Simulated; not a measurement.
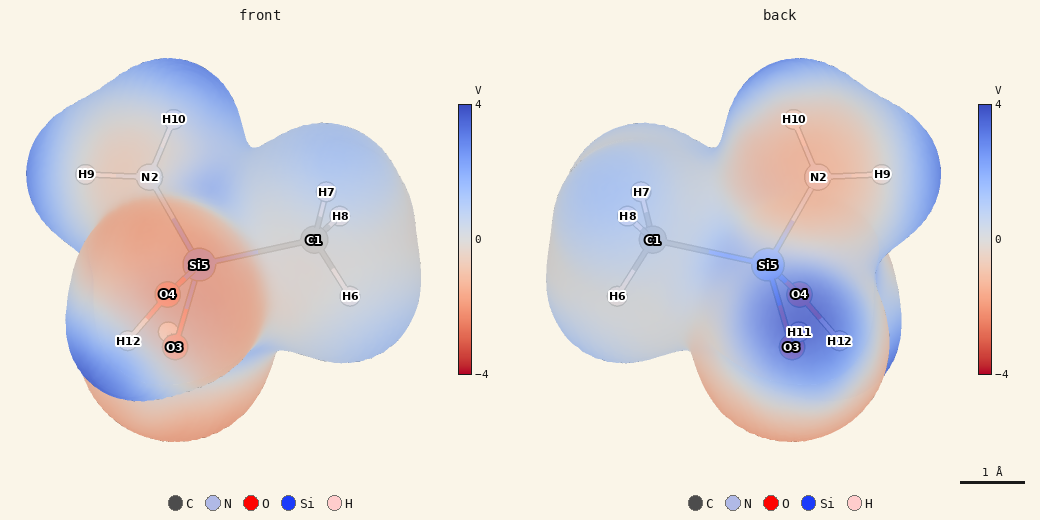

Figure. CH7NO2Si. The molecular electrostatic potential painted on the density surface at 0.004 e/bohr³, seen from the front and from behind; red is negative and blue positive.

Geometry: B3LYP/6-31G*.

Computed with isolated molecule in a Gaussian basis; Kohn-Sham density functional theory, functional PBE0.

The calculation's input:

```
crystal:
  periodic: [false, false, false]
  atoms:
    - {symbol: C, position_ang: [-0.638578, 1.523029, 0.173580]}
    - {symbol: "N", position_ang: [2.020899, 0.432110, 0.599525]}
    - {symbol: O, position_ang: [0.408483, -0.963556, -1.116876]}
    - {symbol: O, position_ang: [1.192065, 1.379739, -2.003244]}
    - {symbol: Si, position_ang: [0.778552, 0.581963, -0.600466]}
    - {symbol: H, position_ang: [-1.507841, 1.512689, -0.492505]}
    - {symbol: H, position_ang: [-0.367735, 2.572308, 0.341673]}
    - {symbol: H, position_ang: [-0.940471, 1.092301, 1.134711]}
    - {symbol: H, position_ang: [2.936117, 0.091575, 0.324009]}
    - {symbol: H, position_ang: [2.123378, 1.185408, 1.270696]}
    - {symbol: H, position_ang: [0.499847, -1.628091, -0.419440]}
    - {symbol: H, position_ang: [1.419084, 0.793439, -2.738760]}
basis:
  gaussian:
    orbitals: def2-TZVPD
output:
  forces: true
  orbitals: {seedname: orbitals}
hamiltonian:
  xc: {name: PBE0}
```

Command:

```sh
dft run input.yaml --threads 2 --pin off --max-ram 4350MiB --events-out events.jsonl --progress --plain --runs-dir runs
```

Describe the electrostatic potential map.

Answer. The most negative region (about −1.7 V, or −39 kcal/mol for a unit charge) lies over O4, the most positive (about +3.2 V, or +74 kcal/mol for a unit charge) over H11 and H12. O4 is a likely acceptor of a hydrogen bond.

How polar is the molecule by this calculation?

Answer. Its dipole moment is 1.68 D.

The run behind this (12 atoms in its input) took 10 s on 2 threads of Arm Neoverse V1. The host was shared with other jobs. The program was a development build.
